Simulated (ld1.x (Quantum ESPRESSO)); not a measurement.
**A TM potential for Pr, from input to tests**

Task: generate the file, and judge it by its errors in other configurations, its logarithmic derivatives, its ghosts and its cutoff.

Program: ld1.x (Quantum ESPRESSO) 7.5. Reference atom: LDA (PW92), scalar-relativistic, spherical and spin-unpolarised. All values are calculated.

## (1) The atom and the settings

The settings as typed:

* element: praseodymium (Pr, Z = 59)
* type: norm-conserving Troullier–Martins (Kleinman–Bylander form)
* frozen core: [Xe]
* valence charge: 5
* reference configuration: 4f3 5d0 6s2 6p0
* partial waves: 6p (bound, empty): rc 3.45 bohr; 5d (bound, empty): rc 4.10 bohr; 4f (bound): rc 1.25 bohr; 6s (bound): rc 3.35 bohr
* local potential: the s channel
* core correction: not asked for

The nodes and maxima of the atom's own shells, from an earlier all-electron run, set the scale for the radii.

All-electron outer shells of the reference configuration (LDA (PW92), scalar-relativistic, ld1.x):

| shell | level (eV) | outermost node (bohr) | outermost maximum (bohr) |
| --- | --- | --- | --- |
| 5s | -39.14 | 0.74 | 1.35 |
| 5p | -21.54 | 0.79 | 1.53 |
| 6s | -3.59 | 1.81 | 3.80 |
| 5d | -2.15 | 0.91 | 2.30 |
| 4f | -1.43 | – | 0.69 |
| 6p | -1.29 | 2.18 | 5.13 |

## (2) The generation run

Pr.in reads:

```
 &input
   title='Pr', zed=59., rel=1, dft='PW', iswitch=3,
   config='[Xe] 4f3 5d0 6s2 6p0',
   nld=4, rlderiv=4.45, eminld=-2.0, emaxld=5.0, deld=0.02
 /
 &inputp
   pseudotype=2, tm=.true., lloc=0,
   nlcc=.false.,
   file_pseudopw='Pr.UPF', file_wfcaegen='ae.wfc', file_wfcncgen='nc.wfc', file_beta='beta', file_chi='chi'
 /
4
6P  2  1   0.00   0.00  3.45  3.45  0.0
5D  3  2   0.00   0.00  4.10  4.10  0.0
4F  4  3   3.00   0.00  1.25  1.25  0.0
6S  1  0   2.00   0.00  3.35  3.35  0.0
 &test
   configts(1)='4f3 5d0 6s2 6p0'
 /
```

Launch:

```bash
$ ld1.x < Pr.in > Pr.out
```

What the program wrote to Pr.out (without the banner and most projector matrices):

```text
     Program LD1 v.7.5
     --------------------------- All-electron run ----------------------------

     Pr
     scalar relativistic calculation

     atomic number is 59.00
     dft =PW   lsd =0 sic =0 latt =0  beta=0.20 tr2=1.0E-14
     Exchange-correlation= PW
                           (   1   4   0   0   0   0   0)
     mesh =1255 r(mesh) =  99.23220 a.u. xmin = -7.00 dx = 0.01250
     1 Ry =  13.60569312 eV, c = 137.03599908

     n l     nl                  e(Ry)          e(Ha)          e(eV)
     1 0     1S 1( 2.00)     -3070.4199     -1535.2100    -41775.1913
     2 0     2S 1( 2.00)      -494.0306      -247.0153     -6721.6284
     2 1     2P 1( 6.00)      -442.2561      -221.1281     -6017.2009
     3 0     3S 1( 2.00)      -106.5438       -53.2719     -1449.6019
     3 1     3P 1( 6.00)       -90.1446       -45.0723     -1226.4796
     4 0     4S 1( 2.00)       -21.1448       -10.5724      -287.6892
     4 1     4P 1( 6.00)       -15.7830        -7.8915      -214.7380
     3 2     3D 1(10.00)       -67.0643       -33.5322      -912.4569
     5 0     5S 1( 2.00)        -2.8764        -1.4382       -39.1352
     5 1     5P 1( 6.00)        -1.5830        -0.7915       -21.5384
     4 2     4D 1(10.00)        -8.1142        -4.0571      -110.3994
     4 3     4F 1( 3.00)        -0.1053        -0.0526        -1.4326
     5 2     5D 1( 0.00)        -0.1583        -0.0791        -2.1538
     6 0     6S 1( 2.00)        -0.2639        -0.1319        -3.5905
     6 1     6P 1( 0.00)        -0.0947        -0.0474        -1.2888

     final scf error:  7.4E-15 reached in  35 iterations

     Etot =  -18461.208831 Ry,   -9230.604416 Ha, -251177.542036 eV

     Ekin =   19603.429770 Ry,    9801.714885 Ha,  266718.249611 eV
     Encl =  -44803.144709 Ry,  -22401.572355 Ha, -609577.837861 eV
     Eh   =    7156.504117 Ry,    3578.252059 Ha,   97369.198856 eV
     Exc  =    -417.998009 Ry,    -208.999005 Ha,   -5687.152642 eV

     normalization and overlap integrals

     s(1S/1S) =  1.000000  <r> =   0.0241  <r2> =    0.0008  r(max) =   0.0153
     s(2S/2S) =  1.000000  <r> =   0.1031  <r2> =    0.0126  r(max) =   0.0872
     s(2P/2P) =  1.000000  <r> =   0.0906  <r2> =    0.0100  r(max) =   0.0705
     s(3S/3S) =  1.000000  <r> =   0.2727  <r2> =    0.0850  r(max) =   0.2491
     s(3P/3P) =  1.000000  <r> =   0.2707  <r2> =    0.0849  r(max) =   0.2429
     s(4S/4S) =  1.000000  <r> =   0.6228  <r2> =    0.4378  r(max) =   0.5755
     s(4P/4P) =  1.000000  <r> =   0.6598  <r2> =    0.4953  r(max) =   0.6050
     s(3D/3D) =  1.000000  <r> =   0.2476  <r2> =    0.0722  r(max) =   0.2014
     s(5S/5S) =  1.000000  <r> =   1.5057  <r2> =    2.5522  r(max) =   1.3464
     s(5P/5P) =  1.000000  <r> =   1.7688  <r2> =    3.5601  r(max) =   1.5257
     s(4D/4D) =  1.000000  <r> =   0.7277  <r2> =    0.6150  r(max) =   0.6360
     s(4F/4F) =  1.000001  <r> =   1.2055  <r2> =    2.1355  r(max) =   0.6942
     s(5D/5D) =  1.000000  <r> =   3.2954  <r2> =   13.3963  r(max) =   2.3047
     s(6S/6S) =  1.000000  <r> =   4.4380  <r2> =   22.3413  r(max) =   3.7999
     s(6P/6P) =  1.000000  <r> =   6.0853  <r2> =   42.3621  r(max) =   5.1293

     ------------------------ End of All-electron run ------------------------

     --------------------- Generating NC pseudopotential ---------------------

      Generating local pot.: lloc=0, matching radius rcloc =   3.3500

      Wfc   6P  rcut= 3.481  Using Troullier-Martins method

      Wfc   5D  rcut= 4.147  Using Troullier-Martins method

      Wfc   4F  rcut= 1.249  Using Troullier-Martins method

     ------------------- End of pseudopotential generation -------------------

     [... the all-electron block is printed once more ...]


     Computing logarithmic derivative in   4.44257
     Computing logarithmic derivative in   4.44257
     Computing the partial wave expansion
       no projector for channel:   0
     R is outside the sphere for l=    1 j= 0.00
     R is outside the sphere for l=    2 j= 0.00
     R is outside the sphere for l=    3 j= 0.00

     ---------------------- Testing the pseudopotential ----------------------

     Pr
     scalar relativistic calculation

     atomic number is 59.00   valence charge is  5.00
     dft =PW   lsd =0 sic =0 latt =0  beta=0.20 tr2=1.0E-14
     mesh =1255 r(mesh) =  99.23220 xmin = -7.00 dx = 0.01250

     n l     nl             e AE (Ry)        e PS (Ry)    De AE-PS (Ry)
     4 3     4F   1( 3.00)       -0.10529       -0.10525       -0.00004
     3 2     5D   1( 0.00)       -0.15830       -0.15830       -0.00000
     1 0     6S   1( 2.00)       -0.26390       -0.26390       -0.00000
     2 1     6P   1( 0.00)       -0.09473       -0.09472       -0.00000

     eps = 8.8E-15  iter = 11

     Etot =  -18461.208831 Ry,   -9230.604416 Ha, -251177.542036 eV
     Etotps =   -10.778504 Ry,      -5.389252 Ha,    -146.649014 eV

     Ekin =      61.824662 Ry,      30.912331 Ha,     841.167382 eV
     Encl =     -16.583475 Ry,      -8.291738 Ha,    -225.629678 eV
     Ehrt =      10.936812 Ry,       5.468406 Ha,     148.802908 eV
     Ecxc =      -3.253725 Ry,      -1.626862 Ha,     -44.269178 eV
     Epseu=     -63.702778 Ry,     -31.851389 Ha,    -866.720448 eV

     ---------------------- End of pseudopotential test ----------------------
```

Run time: 3.3 s. Hardware: 1 thread of Neoverse-V1, shared host. (Generation and the later configuration tests together.)

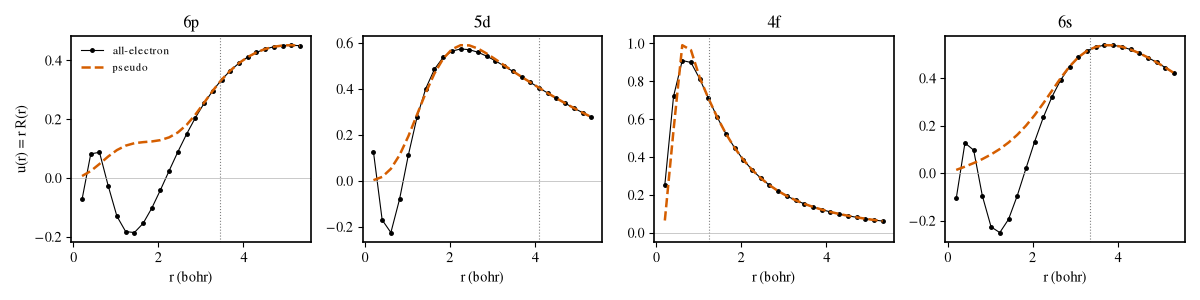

All-electron and pseudo partial waves (6p, 5d, 4f, 6s), with the matching radii dotted. The curves join 26 sampled radii, too few to resolve the innermost nodes.

## (3) Transferability test

Pr.test.in reads:

```
 &input
   title='Pr', zed=59., rel=1, dft='PW', iswitch=2,
   config='[Xe] 4f3 5d0 6s2 6p0'
 /
 &test
   file_pseudo='Pr.UPF', nconf=10,
   configts(1)='4f3 5d0 6s2 6p0',
   configts(2)='4f3 5d0 6s1 6p0',
   configts(3)='4f3 5d0 6s0 6p0',
   configts(4)='4f2 5d0 6s0 6p0',
   configts(5)='4f4 5d0 6s0 6p0',
   configts(6)='4f3 5d1 6s1 6p0',
   configts(7)='4f3 5d1 6s0 6p0',
   configts(8)='4f3 5d0.5 6s1.5 6p0',
   configts(9)='4f3 5d0 6s2 6p0', lsdts(9)=1,
   configts(10)='4f3 5d0 6s1 6p0', lsdts(10)=1
 /
```

Launch:

```bash
$ ld1.x < Pr.test.in > Pr.test.out
```

Pr.test.out, the pseudopotential blocks, each with the warnings that came before it:

```text
     ---------------------- Testing the pseudopotential ----------------------

     Pr
     scalar relativistic calculation

     atomic number is 59.00   valence charge is  5.00
     dft =PW   lsd =0 sic =0 latt =0  beta=0.20 tr2=1.0E-14
     mesh =1255 r(mesh) =  99.23220 xmin = -7.00 dx = 0.01250

     n l     nl             e AE (Ry)        e PS (Ry)    De AE-PS (Ry)
     4 3     4F   1( 3.00)       -0.10529       -0.10525       -0.00004
     3 2     5D   1( 0.00)       -0.15830       -0.15830        0.00000
     1 0     6S   1( 2.00)       -0.26390       -0.26390        0.00000
     2 1     6P   1( 0.00)       -0.09473       -0.09473       -0.00000

     eps = 9.8E-15  iter = 18

     Etot =  -18461.208834 Ry,   -9230.604417 Ha, -251177.542077 eV
     Etotps =   -10.778504 Ry,      -5.389252 Ha,    -146.649014 eV

     Ekin =      61.824660 Ry,      30.912330 Ha,     841.167353 eV
     Encl =     -16.583475 Ry,      -8.291738 Ha,    -225.629677 eV
     Ehrt =      10.936812 Ry,       5.468406 Ha,     148.802904 eV
     Ecxc =      -3.253724 Ry,      -1.626862 Ha,     -44.269177 eV
     Epseu=     -63.702776 Ry,     -31.851388 Ha,    -866.720418 eV

     ---------------------- End of pseudopotential test ----------------------

     BEWARE! Errors in PS-KS equations
     ---------------------- Testing the pseudopotential ----------------------

     Pr
     [...]
     n l     nl             e AE (Ry)        e PS (Ry)    De AE-PS (Ry)
     4 3     4F   1( 3.00)       -0.53615       -0.53304       -0.00312
     3 2     5D   1( 0.00)       -0.55494       -0.54769       -0.00726  !
     1 0     6S   1( 1.00)       -0.61218       -0.60708       -0.00510  !
     2 1     6P   1( 0.00)       -0.39224       -0.39067       -0.00158

     eps = 8.3E-15  iter =  9

     Etot =  -18460.774490 Ry,   -9230.387245 Ha, -251171.632526 eV
     Etotps =   -10.345843 Ry,      -5.172921 Ha,    -140.762362 eV
     dEtot_ae =       0.434344 Ry
     dEtot_ps =       0.432661 Ry,   Delta E=       0.001683 Ry

     [...]
     ---------------------- End of pseudopotential test ----------------------

     BEWARE! Errors in PS-KS equations
     ---------------------- Testing the pseudopotential ----------------------

     Pr
     [...]
     n l     nl             e AE (Ry)        e PS (Ry)    De AE-PS (Ry)
     4 3     4F   1( 3.00)       -1.03780       -1.02812       -0.00967  !
     3 2     5D   1( 0.00)       -1.00236       -0.95853       -0.04383  !
     1 0     6S   1( 0.00)       -0.97036       -0.92406       -0.04631  !
     2 1     6P   1( 0.00)       -0.69084       -0.66268       -0.02816  !

     eps = 4.4E-16  iter = 10

     Etot =  -18459.979042 Ry,   -9229.989521 Ha, -251160.809906 eV
     Etotps =    -9.566541 Ry,      -4.783270 Ha,    -130.159415 eV
     dEtot_ae =       1.229792 Ry
     dEtot_ps =       1.211963 Ry,   Delta E=       0.017829 Ry

     [...]
     ---------------------- End of pseudopotential test ----------------------

     BEWARE! Errors in PS-KS equations
     Warning: n=3, l=2 expected 0 nodes, found 1
     Warning: n=4, l=3 expected 0 nodes, found 1
     ---------------------- Testing the pseudopotential ----------------------

     Pr
     [...]
     n l     nl             e AE (Ry)        e PS (Ry)    De AE-PS (Ry)
     4 3     4F   1( 2.00)       -2.21422       -2.44381        0.22960  !
     3 2     5D   1( 0.00)       -1.76851       -1.72954       -0.03897  !
     1 0     6S   1( 0.00)       -1.54488       -1.50052       -0.04436  !
     2 1     6P   1( 0.00)       -1.18751       -1.17011       -0.01740  !

     eps = 1.5E-17  iter =  7

     Etot =  -18458.370157 Ry,   -9229.185079 Ha, -251138.919913 eV
     Etotps =    -7.847847 Ry,      -3.923923 Ha,    -106.775397 eV
     dEtot_ae =       2.838677 Ry
     dEtot_ps =       2.930657 Ry,   Delta E=      -0.091980 Ry

     [...]
     ---------------------- End of pseudopotential test ----------------------

     BEWARE! Errors in PS-KS equations
     Warning: n=1, l=0 expected 0 nodes, found 1
     Warning: n=2, l=1 expected 0 nodes, found 2
     ---------------------- Testing the pseudopotential ----------------------

     Pr
     [...]
     n l     nl             e AE (Ry)        e PS (Ry)    De AE-PS (Ry)
     4 3     4F   1( 4.00)       -0.21225       -0.02843       -0.18382  !
     3 2     5D   1( 0.00)       -0.42280       -0.42280        0.00000
     1 0     6S   1( 0.00)       -0.52608       -0.52608        0.00000
     2 1     6P   1( 0.00)       -0.33167       -0.33167        0.00000

     eps = 1.9E-26  iter =  7

     Etot =  -18460.560375 Ry,   -9230.280188 Ha, -251168.719344 eV
     Etotps =    -0.113730 Ry,      -0.056865 Ha,      -1.547377 eV
     dEtot_ae =       0.648459 Ry
     dEtot_ps =      10.664774 Ry,   Delta E=     -10.016315 Ry

     [...]
     ---------------------- End of pseudopotential test ----------------------

     BEWARE! Errors in PS-KS equations
     ---------------------- Testing the pseudopotential ----------------------

     Pr
     [...]
     n l     nl             e AE (Ry)        e PS (Ry)    De AE-PS (Ry)
     4 3     4F   1( 3.00)       -0.02725       -0.01374       -0.01350  !
     3 2     5D   1( 1.00)       -0.10979       -0.11473        0.00494
     1 0     6S   1( 1.00)       -0.23474       -0.23427       -0.00047
     2 1     6P   1( 0.00)       -0.08068       -0.07980       -0.00088

     eps = 3.2E-15  iter = 17

     Etot =  -18461.092786 Ry,   -9230.546393 Ha, -251175.963159 eV
     Etotps =   -10.665484 Ry,      -5.332742 Ha,    -145.111300 eV
     dEtot_ae =       0.116048 Ry
     dEtot_ps =       0.113020 Ry,   Delta E=       0.003028 Ry

     [...]
     ---------------------- End of pseudopotential test ----------------------

     BEWARE! Errors in PS-KS equations
     ---------------------- Testing the pseudopotential ----------------------

     Pr
     [...]
     n l     nl             e AE (Ry)        e PS (Ry)    De AE-PS (Ry)
     4 3     4F   1( 3.00)       -0.41018       -0.38511       -0.02508  !
     3 2     5D   1( 1.00)       -0.46621       -0.46822        0.00202
     1 0     6S   1( 0.00)       -0.54892       -0.54289       -0.00603  !
     2 1     6P   1( 0.00)       -0.34174       -0.33739       -0.00435

     eps = 4.3E-15  iter = 12

     Etot =  -18460.703666 Ry,   -9230.351833 Ha, -251170.668920 eV
     Etotps =   -10.278553 Ry,      -5.139277 Ha,    -139.846841 eV
     dEtot_ae =       0.505168 Ry
     dEtot_ps =       0.499950 Ry,   Delta E=       0.005217 Ry

     [...]
     ---------------------- End of pseudopotential test ----------------------

     BEWARE! Errors in PS-KS equations
     ---------------------- Testing the pseudopotential ----------------------

     Pr
     [...]
     n l     nl             e AE (Ry)        e PS (Ry)    De AE-PS (Ry)
     4 3     4F   1( 3.00)       -0.06144       -0.05416       -0.00728  !
     3 2     5D   1( 0.50)       -0.13102       -0.13451        0.00350
     1 0     6S   1( 1.50)       -0.24766       -0.24776        0.00010
     2 1     6P   1( 0.00)       -0.08652       -0.08617       -0.00035

     eps = 9.1E-15  iter = 14

     Etot =  -18461.153174 Ry,   -9230.576587 Ha, -251176.784782 eV
     Etotps =   -10.723753 Ry,      -5.361877 Ha,    -145.904096 eV
     dEtot_ae =       0.055660 Ry
     dEtot_ps =       0.054750 Ry,   Delta E=       0.000910 Ry

     [...]
     ---------------------- End of pseudopotential test ----------------------

     BEWARE! Errors in PS-KS equations
     ---------------------- Testing the pseudopotential ----------------------

     Pr
     [...]
     n l     nl             e AE (Ry)        e PS (Ry)    De AE-PS (Ry)
     4 3     4F   1( 3.00)       -0.14687       -0.14687        0.00000
     3 2     5D   1( 0.00)       -0.16858       -0.16858        0.00000
     1 0     6S   1( 1.00)       -0.26825       -0.15404       -0.11421  !
     2 1     6P   1( 0.00)       -0.09663       -0.09663        0.00000
     4 3     4F   2( 0.00)       -0.02323       -0.02323        0.00000
     3 2     5D   2( 0.00)       -0.14137       -0.14137        0.00000
     1 0     6S   2( 1.00)       -0.25663       -0.14502       -0.11162  !
     2 1     6P   2( 0.00)       -0.09177       -0.09177        0.00000

     eps = 3.1E-30  iter =  6

     Etot =  -18461.302455 Ry,   -9230.651228 Ha, -251178.815858 eV
     Etotps =    -0.739676 Ry,      -0.369838 Ha,     -10.063804 eV
     dEtot_ae =      -0.093621 Ry
     dEtot_ps =      10.038828 Ry,   Delta E=     -10.132449 Ry

     [...]
     ---------------------- End of pseudopotential test ----------------------

     BEWARE! Errors in PS-KS equations
     ---------------------- Testing the pseudopotential ----------------------

     Pr
     [...]
     n l     nl             e AE (Ry)        e PS (Ry)    De AE-PS (Ry)
     4 3     4F   1( 3.00)       -0.58203       -0.69527        0.11323  !
     3 2     5D   1( 0.00)       -0.57793       -0.58600        0.00807  !
     1 0     6S   1( 1.00)       -0.63509       -0.63131       -0.00377
     2 1     6P   1( 0.00)       -0.40955       -0.40845       -0.00110
     4 3     4F   2( 0.00)       -0.45055       -0.13517       -0.31539  !
     3 2     5D   2( 0.00)       -0.51297       -0.37340       -0.13957  !
     1 0     6S   2( 0.00)       -0.56968       -0.50770       -0.06198  !
     2 1     6P   2( 0.00)       -0.35727       -0.32148       -0.03579  !

     eps = 7.5E-15  iter = 12

     Etot =  -18460.889024 Ry,   -9230.444512 Ha, -251173.190845 eV
     Etotps =   -10.854210 Ry,      -5.427105 Ha,    -147.679053 eV
     dEtot_ae =       0.319810 Ry
     dEtot_ps =      -0.075706 Ry,   Delta E=       0.395516 Ry

     [...]
     ---------------------- End of pseudopotential test ----------------------
```

9 tests gave no usable energy difference (4f3 5d0 6s1 6p0; 4f3 5d0 6s0 6p0; 4f2 5d0 6s0 6p0; 4f4 5d0 6s0 6p0; others).

## (4) Scattering by logarithmic derivatives

Taken from the files of the generation run. The phase is arctan(r·u′/u) with u = r·R, unwrapped, with energies in Ry. A pole is an energy at which the radial function vanishes at the test radius. The pseudo phase is shifted by a multiple of π to meet the all-electron one at the reference energy. Levels narrower than the energy grid can be missing from the poles. The last column is the largest difference on the grid between −1 and +1 Ry.

```tsv
channel	radius (bohr)	reference (Ry)	poles AE	poles PS	window around the reference with phases within 0.05 rad (Ry)	largest difference near zero (rad)
s	4.44	-0.26	0.36, 3.44	0.33, 2.18, 4.64	below 0.8	0.063
p	4.44	-0.09	-1.57, 0.95, 4.22	0.81, 3.91	-1.5 to 1.0	0.044
d	4.44	-0.16	0.03, 2.13	0.03, 2.63	below 0.5	0.538
f	4.44	-0.11	-0.09, 1.50, 3.98	-0.09, 2.12	below 0.2	0.601
```

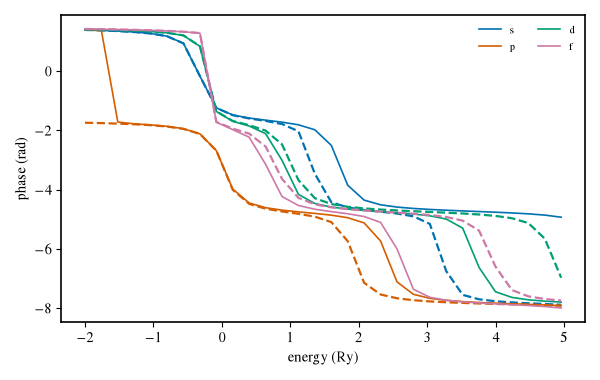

Phases by channel: all-electron solid, pseudo dashed.

## (5) Plane-wave convergence, by spherical Bessel functions

This step uses the generator's waves and projectors in a separate script. Basis: spherical Bessel functions vanishing at 20 bohr, q² up to the cutoff; potential fixed at the reference.

All-electron valence levels (Ry): 6p -0.0947, 5d -0.1583, 4f -0.1053, 6s -0.2639. The lowest levels of each channel (Ry) by cutoff; the last column sums, over occupied levels, occupation times the distance from the level at 400 Ry. A positive value at high cutoff is not a bound level.

| cutoff (Ry) | p #1 | p #2 | d #1 | f #1 | s #1 | Σ f·Δε (mRy) |
| --- | --- | --- | --- | --- | --- | --- |
| 8 | -67.8896 | -0.0930 | -0.1527 | 0.0908 | -0.2637 | 588.6 |
| 18 | -72.1998 | -0.0946 | -0.1583 | 0.0908 | -0.2639 | 588.2 |
| 30 | -72.8139 | -0.0947 | -0.1583 | 0.0908 | -0.2639 | 588.1 |
| 50 | -73.0208 | -0.0947 | -0.1583 | 0.0907 | -0.2639 | 588.1 |
| 80 | -73.0430 | -0.0947 | -0.1583 | 0.0907 | -0.2639 | 588.0 |
| 120 | -73.0461 | -0.0947 | -0.1583 | 0.0899 | -0.2639 | 585.6 |
| 180 | -73.0467 | -0.0947 | -0.1583 | -0.0960 | -0.2639 | 27.9 |
| 200 | -73.0468 | -0.0947 | -0.1583 | -0.1033 | -0.2639 | 5.9 |
| 230 | -73.0469 | -0.0947 | -0.1583 | -0.1050 | -0.2639 | 0.8 |
| 300 | -73.0469 | -0.0947 | -0.1583 | -0.1051 | -0.2639 | 0.5 |
| 400 | -73.0469 | -0.0947 | -0.1583 | -0.1053 | -0.2639 | 0.0 |

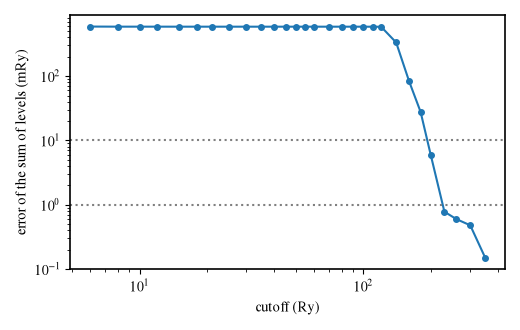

Occupation-weighted error of the valence levels against the cutoff; the dotted lines mark 10 and 1 mRy.

The sum stays within 10 mRy from 200 Ry and within 1 mRy from 230 Ry. The sum leaves out empty levels, which can need more. Ghost test: ghost state, bound below the all-electron valence or empty levels of the same l: p at -993.9 eV.

## (6) Summary of results

| quantity | value |
| --- | --- |
| cutoffs for 10 and 1 mRy, occupied levels | 200 Ry and 230 Ry |
| bound ghosts | p at -993.85 eV |
| configuration tests | no usable energy difference |
| largest phase difference near zero energy, channels read | 0.601 rad |

In words: It has a bound ghost (p), a state that the atom doesn't have, and that rules the file out. Of the tests 9 gave no usable energy difference, which is a warning in itself. It counts as very hard, with 200 Ry needed at the looser tolerance. The slowest occupied level is 4f: taken alone it needs 230 Ry to come within 1 mRy, against 8 Ry for 6s. Near zero energy the largest phase difference among the channels read is 0.60 rad, in the f channel. All of this concerns the isolated atom, not yet a solid.
